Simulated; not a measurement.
# Lattice dynamics of SnPt (model cell, started as wurtzite), part 2 of 2

Aim: the vibrations of SnPt (model cell, started as wurtzite), their spectra, and whether the structure is stable.

DFT LDA, scalar-relativistic, plane waves, PAW.

So far. Step 4 (Tight relaxation): The forces vanish by symmetry and the pressure is 0.000 GPa, within the tolerances set. The cell now holds 23.59 Å³/atom. Within 0.01 Å the structure now has space group P6_3/mmc, not the P6_3mc of the start. Step 5 (Modes at Γ): Before it was imposed, the acoustic sum rule was missed by 6.7e-5 eV/Å². Small misses are needed for a sound result but don't prove that mesh and cutoff are converged. The relaxed cell has a = 4.553, c = 5.256 Å (conventional setting).

The structure was built from a prototype and need not be the compound's stable phase.

## (6) The dispersion

Stability and thermal properties need the whole zone. Linear response on a 2×2×2 q mesh gives force constants as far as a supercell of that size would.

File input.yaml:

```yaml
crystal:
  lattice:
    - [4.5527016667, 3.0308e-06, 0.0]
    - [-2.2763534581, 3.9427537838, 0.0]
    - [0.0, 0.0, 5.2561365379]
  atoms:
    - { symbol: Pt, position: [0.3333333333, 0.6666666667, -0.0625] }
    - { symbol: Pt, position: [0.6666666667, 0.3333333333, 0.4375] }
    - { symbol: Sn, position: [0.3333333333, 0.6666666667, 0.4375] }
    - { symbol: Sn, position: [0.6666666667, 0.3333333333, 0.9375] }
kpoints:
  mp_grid: { grid: [10, 10, 8] }
hamiltonian:
  xc: lda
scf:
  occupations: { method: methfessel_paxton, width: 0.15 }
output:
  eigenvalues: true
phonons:
  method: dfpt
  qmesh: [2, 2, 2]
  temperatures: { t_max: 1000, t_step: 50 }
  qpath:
    path:
      - [[0.0, 0.0, 0.0], [0.5, 0.0, 0.0], [0.33333333, 0.33333333, 0.0], [0.0, 0.0, 0.0], [0.0, 0.0, 0.5], [0.5, 0.0, 0.5], [0.33333333, 0.33333333, 0.5], [0.0, 0.0, 0.5]]
      - [[0.5, 0.0, 0.5], [0.5, 0.0, 0.0]]
      - [[0.33333333, 0.33333333, 0.5], [0.33333333, 0.33333333, 0.0]]
    npoints: 10
```

The run is started by

```sh
dft run input.yaml --threads 4 --pin off --max-ram 7168MiB --backend cpu --events-out ev --progress --plain --runs-dir out
```

Numbers of over 12 decimals in the logs are rounded to 6 here.

Log:

```text
Warning: phonons: the dynamical matrix that this run interpolates holds no multipole term above the dipole-dipole one, and a site of this crystal is no centre of inversion, so its interpolated transverse optical and acoustic branches and sound speeds can stay off near Gamma, and the density of states and the thermodynamics with them. What a run solves at a wave vector of phonons.qpoints, Gamma apart, where the deck admits one, is free of this, and under fd what a larger phonons.supercell samples
[...]
Crystal: 4 atoms, lattice volume = 94.349 Å³
Basis set: ecut = 420 eV, 1847 PW (Γ), exchange–correlation on 64×64×80 points (8 copies of the dense FFT grid, shifted against one another)
Bands: 39, of which v1, the nominal top of the filled ones, is band 32 counted from 1 (31 counted from 0)
Symmetry: 24 space group operations
k-points: 70 of 800
[...]
SCF iter   1: F=—  HF=-36249.841095 eV  |F-HF|=—  |Δ(HF+E_count)|=         —  Δρ=7.74e-3  dr2=3.83e-2  ethr=1.77e-3  ⟨swp⟩=6.5  Hψ=10823  notcnv=0  defer=4
[...]
SCF iter   9: F=-36249.828173 eV  HF=-36249.828173 eV  |F-HF|=7.28e-12  |Δ(HF+E_count)|=  2.18e-11  S|Δr|=    0.00e0  Δρ=1.94e-8  dr2=3.37e-13  ethr=1.00e-12  ⟨swp⟩=10.8  Hψ=13774  notcnv=0
SCF 1 converged in 9 iterations: F = -36249.828173 eV  dr2 = 3.37e-13
[...]
SCF iter   4: F=-36249.828173 eV  HF=-36249.828173 eV  |F-HF|=1.46e-11  |Δ(HF+E_count)|=  1.46e-11  S|Δr|=    0.00e0  Δρ=9.58e-8  dr2=5.37e-12  ethr=1.00e-12  ⟨swp⟩=4.4  Hψ=7109  notcnv=0
SCF 2 converged in 4 iterations: F = -36249.828173 eV  dr2 = 5.37e-12
phonons: the bands overlap, so this run is a metal and interpolates without the dipole-dipole term. If the crystal is really an insulator or semiconductor, its LO-TO splitting is missing
NSCF: frozen V_eff on 70 k-points
WARN: eigensolver did not converge (k=27): 1 band(s) unlocked after 20 sweeps at ethr=2.15e-12 eV (storage-precision floor; scheduled 1.00e-12 eV) (lowest unlocked band 38, counted from 0; max residual 4.34e-6 eV among the unlocked bands, 4.34e-6 eV over every band; other slots of this pass that fall short are told together in one closing line; warning suppressed until the next SCF loop or pass starts)
WARN: eigensolver did not converge in 2 slots of this pass, the one above among them; of largest residual over every band (k=28): 1 band(s) unlocked (lowest unlocked band 38, counted from 0; max residual 1.06e-5 eV among the unlocked bands, 1.06e-5 eV over every band); of lowest unlocked band (k=27): band 38
[...]
DFPT response loops at q = (0, 0, 0) (fractional): preconditioner auto → Kerker (q_TF=auto, 2.557 Å⁻¹) (partly filled bands, converged f_vac=0.090); β = 1.00, the filter's whole step (`scf.mixing.beta` (0.50) is not read by the response loops under this deck's `scf.mixing.preconditioner`; to damp them name `kerker` or `kerker_dos`, under which they read `scf.mixing.beta`, and type it under 1.00, their step now; both keys bind the ground state too); Broyden in place of MSR1
[...]
SCF converged after 9 iterations
[...]
Free energy (F): -36249.828173 eV
[...]
Internal energy: -36249.825227 eV  (E = F + TS)
E sigma→0 (E₀):  -36249.827436 eV
Entropy (-TS):   -0.002946 eV (-0.736 meV/atom)
Fermi energy:    12.518347 eV
[...]
--- Band table (eV; the first three rows and the last of 70) ---
  k-point 0: bands = [... 28 lower, 10.0901, 10.0901, 11.9065, 14.1985, 14.1985, 14.6811, 15.7473, 17.7379, ... 3 higher]
  k-point 1: bands = [... 28 lower, 10.1023, 10.1023, 12.7922, 14.3252, 14.3252, 14.6647, 15.4001, 17.7437, ... 3 higher]
  k-point 2: bands = [... 28 lower, 10.1104, 10.1104, 14.3261, 14.6925, 14.6925, 14.7743, 14.9025, 17.4234, ... 3 higher]
  k-point 69: bands = [... 28 lower, 10.4071, 10.4071, 10.6546, 10.6546, 12.2586, 12.2586, 18.6018, 18.6018, ... 3 higher]
--- Phonons (Γ-DFPT): 4 representative perturbations + reference (Σ response iterations 12) ---
  ASR residual: 5.375e-5 → 0.000e0 eV/Å²; symmetrization residual: 1.316e-4 eV/Å²
  ASR residual per site (eV/Å²): 2.95e-5 2.95e-5 5.38e-5 5.38e-5
[...]
--- Phonons (arbitrary-q DFPT): 4 irreducible q on the 2×2×2 mesh ---
  q = [0.0000, 0.0000, 0.0000] (star 1, of the zone-centre solve; hermiticity 2.55e-5, symmetrization 4.35e-7): -73.59 -32.93 -32.93 -0.00 -0.00 -0.00 168.90 168.90 171.43 180.19 180.19 201.64
  q = [0.0000, 0.0000, -0.5000] (star 1, 4 solved perturbations in 660 linear systems a pass and spin channel, the states on 260 of 800 k-point pairs; hermiticity 1.53e-5, symmetrization 6.91e-7): -15.76 -15.76 -15.76 -15.76 108.17 108.17 172.43 172.43 175.55 175.55 175.55 175.55
[...]
sum rule: each row above includes the acoustic sum rule's correction from the zone centre's row sums; it moved no ω² by more than (0.35 cm⁻¹)²
  mesh force constants: q→R imaginary residual 3.50e-17; ASR residual 5.375e-5 → 0.000e0 eV/Å²; symmetrization residual 1.066e-14 eV/Å²
  interpolated dispersion: 93 rows × 12 modes
  density of states and harmonic sums: on the 16×16×12 q-mesh, interpolated from the force constants of a 2×2×2 supercell (no non-analytic term)
  largest difference from the sums on the solved wave vectors: F 3.19e-1 eV, S 4.17e-4 and C_V 9.96e-5 eV/K
  zero-point energy: 0.080680 eV/cell   skipped modes (ω ≤ 0): 291, of them read as no rigid motion or as one in doubt: 288 (1.240e0 modes/cell left out, lowest -73.59 cm⁻¹)   left out of the sums: 1.03e-1 of the cell's modes: C_V's classical limit lies that fraction below 3 k_B per atom; for a crystal, a wire or a layer, F and S can be off by more, and a phonons.interpolated_qmesh denser along its periods is the remedy for the sampling
```

Elapsed: 15 min, on 4 threads of Arm Neoverse N1, shared host; peak memory 2.4 GiB; 52 min of CPU time.

This step gave:

| Item | Value |
| --- | --- |
| sum-rule residual before enforcement | 5.38e-5 eV/Å² |
| lowest frequency on the path | -73.59 cm⁻¹ |
| highest frequency on the path or at a solved wavevector | 201.6 cm⁻¹ |
| lowest mode on the q mesh (acoustic modes at Γ apart) | -73.59 cm⁻¹ |

Frequencies (cm⁻¹) solved at each irreducible wavevector; negative means imaginary. Frequencies by wavevector, by row:

```csv
q in reciprocal lattice units,star,mode 1,mode 2,mode 3,mode 4,mode 10,mode 11,mode 12
0 0 0,1,-73.6,-32.9,-32.9,0,180.2,180.2,201.6
0 0 -0.5,1,-15.8,-15.8,-15.8,-15.8,175.6,175.6,175.6
0 -0.5 0,3,-52.9,-38.4,-20,20.5,173.4,182.8,191.1
0 -0.5 -0.5,3,17.9,17.9,93.3,93.3,165.6,178.2,178.2
```

Interpolated from a 2×2×2 q mesh. The phonon branches at the labelled points (cm⁻¹):

```csv
point,branch 1,branch 2,branch 3,branch 4,branch 9,branch 10,branch 11,branch 12
Γ,-74,-33,-33,0,171,180,180,202
M,-53,-38,-20,20,155,173,183,191
K,-38,-38,23,37,160,177,187,187
Γ,-74,-33,-33,0,171,180,180,202
A,-16,-16,-16,-16,176,176,176,176
L,18,18,93,93,166,166,178,178
H,32,32,99,99,169,169,178,178
A,-16,-16,-16,-16,176,176,176,176
jump to L,18,18,93,93,166,166,178,178
M,-53,-38,-20,20,155,173,183,191
jump to H,32,32,99,99,169,169,178,178
K,-38,-38,23,37,160,177,187,187
```

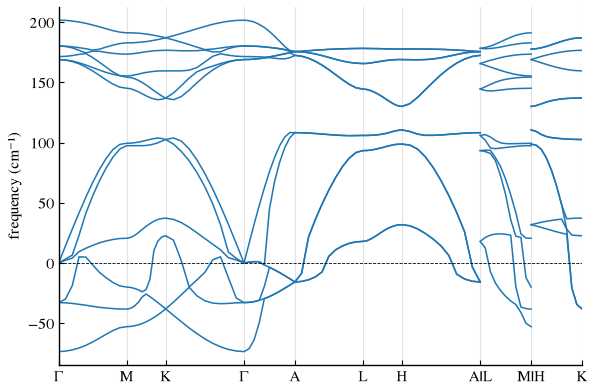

Phonon branches along the path.

The phonon density of states has structure finer than the step of the table below, so its rows give means over 20 cm⁻¹, whole bins alone (the curve runs from -72.5 to 202 cm⁻¹). Peaks (cm⁻¹: height): 22.5: 0.077, 97.5: 0.0855, 177.5: 0.249.

Tetrahedra on a 16×16×12 mesh, mean over bins of 5 cm-1. Interpolated from a 2×2×2 q mesh. Table of phonon density of states by wavenumber; means over each step:

```csv
wavenumber (cm⁻¹),phonon density of states (1/cm⁻¹/cell)
-60,0.00649
-40,0.0182
-20,0.0274
0,0.0227
20,0.0536
40,0.0285
60,0.0289
80,0.0470
100,0.0642
120,0.00314
140,0.0410
160,0.104
180,0.137
```

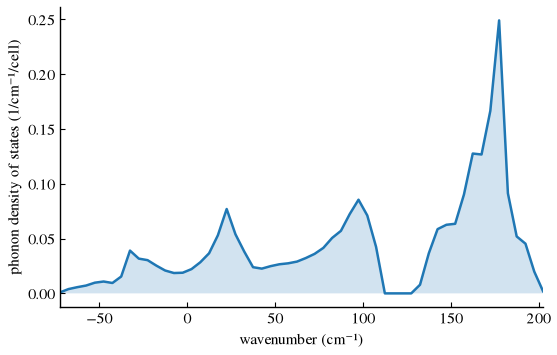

Phonon density of states against wavenumber.

The partial phonon density of states has structure finer than the step of the table below, so its rows give means over 10 cm⁻¹, whole bins alone (the curve runs from -83.6 to 218 cm⁻¹). Peaks (cm⁻¹: height): Pt -32.4: 0.0254, 22.5: 0.0504, 88.8: 0.0703, 102.1: 0.0755, 174.1: 0.0662; Sn 22.5: 0.0315, 176.0: 0.176.

Phonopy on the run's constants, 15x15x11 mesh, Gaussian sigma 2.2 cm-1. Interpolated from a 2×2×2 q mesh. Partial phonon density of states against wavenumber; means over each step; values in 1/cm⁻¹/cell:

```csv
wavenumber (cm⁻¹),Pt,Sn
-70,0.00162,0.00109
-60,0.00478,0.00317
-50,0.00563,0.00373
-40,0.00813,0.00511
-30,0.0232,0.0140
-20,0.0179,0.0109
-10,0.0121,0.00732
0,0.00584,0.00354
10,0.0191,0.0118
20,0.0436,0.0271
30,0.0345,0.0206
40,0.00961,0.00520
50,0.0175,0.00850
60,0.0216,0.00938
70,0.0250,0.00953
80,0.0292,0.00902
90,0.0587,0.0122
100,0.0690,0.00699
110,0.0228,9.1e-4
120,2.5e-5,4.8e-6
130,5.3e-4,0.00642
140,0.00650,0.0387
150,0.0145,0.0486
160,0.0366,0.0715
170,0.0522,0.101
180,0.0386,0.123
190,0.0163,0.0333
200,0.00482,0.00765
210,2.7e-5,4.0e-5
```

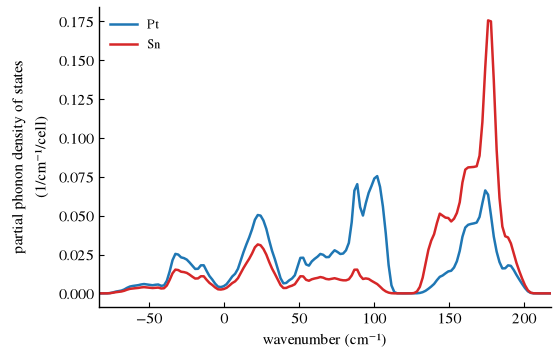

Partial phonon density of states, plotted against wavenumber.

Symmetry leaves 4 wavevectors to solve. The lowest mode among them, the acoustic zeros apart, lies at Γ and is imaginary, 73.6i cm⁻¹, so the energy falls along it.

## (7) Isotope substitution

An isotope changes the mass and not the force constants, so no new electronic calculation is needed; the shifts show which modes move this element.

The same force constants with the mass of Sn changed from 118.710 to 123.905 u (phonopy, no LO-TO term). Both lists are sorted by frequency; levels can cross, so a row need not hold one and the same mode. Modes under 3 cm⁻¹ are left out. Isotope shifts, by row, the first 40 of 45 rows:

```csv
q,rank,natural mass (cm⁻¹),changed mass (cm⁻¹)
0 0 0,1,-73.59,-72.95
0 0 0,2,-32.93,-32.68
0 0 0,3,-32.93,-32.68
0 0 0,7,168.9,166.7
0 0 0,8,168.9,166.7
0 0 0,9,171.4,169.2
0 0 0,10,180.2,177.7
0 0 0,11,180.2,177.7
0 0 0,12,201.6,199.1
0 0 -0.5,1,-15.76,-15.63
0 0 -0.5,2,-15.76,-15.63
0 0 -0.5,3,-15.76,-15.63
0 0 -0.5,4,-15.76,-15.63
0 0 -0.5,5,108.2,108.1
0 0 -0.5,6,108.2,108.1
0 0 -0.5,7,172.4,168.8
0 0 -0.5,8,172.4,168.8
0 0 -0.5,9,175.6,173.2
0 0 -0.5,10,175.6,173.2
0 0 -0.5,11,175.6,173.2
0 0 -0.5,12,175.6,173.2
0 -0.5 0,1,-52.88,-52.42
0 -0.5 0,2,-38.35,-38.02
0 -0.5 0,3,-20.02,-19.86
0 -0.5 0,4,20.5,20.32
0 -0.5 0,5,97.45,97.11
0 -0.5 0,6,99.35,99.2
0 -0.5 0,7,145.1,142.2
0 -0.5 0,8,154.3,151.6
0 -0.5 0,9,155.3,153.3
0 -0.5 0,10,173.4,171.2
0 -0.5 0,11,182.8,180.4
0 -0.5 0,12,191.1,188.8
0 -0.5 -0.5,1,17.94,17.78
0 -0.5 -0.5,2,17.94,17.78
0 -0.5 -0.5,3,93.26,93.03
0 -0.5 -0.5,4,93.26,93.03
0 -0.5 -0.5,5,105.9,105.7
0 -0.5 -0.5,6,105.9,105.7
0 -0.5 -0.5,7,144.4,141.9
```

A mode of this element alone would shift by -2.12 %. The highest zone-centre frequency without the field goes from 201.6 to 199.1 cm⁻¹ (-1.3 %).

## (8) What came out

| Quantity | Value |
| --- | --- |
| space group after relaxation (within 0.01 Å) | P6_3/mmc |
| volume per atom | 23.6 Å³ |
| electronic character | no gap on this mesh |
| highest optical mode at the zone centre (no LO-TO term) | 202 cm⁻¹ |
| lowest optical zone-centre mode | -73.6 cm⁻¹ |
| lowest mode on the q mesh (acoustic modes at Γ apart) | -73.6 cm⁻¹ |
| highest frequency on the path or at a solved wavevector | 202 cm⁻¹ |
| imaginary modes on the 2×2×2 q mesh | yes |

In words: Modes are clearly imaginary (beyond 10i cm⁻¹) at 3 of the 4 irreducible wavevectors, most at Γ (73.6i cm⁻¹), so this structure is not a minimum of the energy. The optical modes at Γ span -74 to 202 cm⁻¹ (negative means imaginary). The relaxed cell left the space group of the starting entry, even within 0.1 Å, so it may not be the phase that the entry, or a measurement on it, describes. With no gap, or one that is small against the smearing, the frequencies hang on the k mesh and the smearing, most of all near Kohn anomalies. Spin-orbit coupling is left out, which can matter for the heavy elements here. A phonon run warned that its eigensolver left some bands unconverged in a pass. The starting cell was built on a prototype and not taken from a measurement, so the phase need not exist. These are harmonic frequencies at zero temperature: anharmonic shifts, linewidths and thermal expansion are left out.

[Logs are printed without paths, hosts, clocks, repeated set-up lines and the standing remarks that a program may print on its own settings, such as how far it seeks lower states.]

[Hosts, paths, dates, database ids (printed as entryN), source tags and the programs' standing remarks are cut or masked in the printed files.]
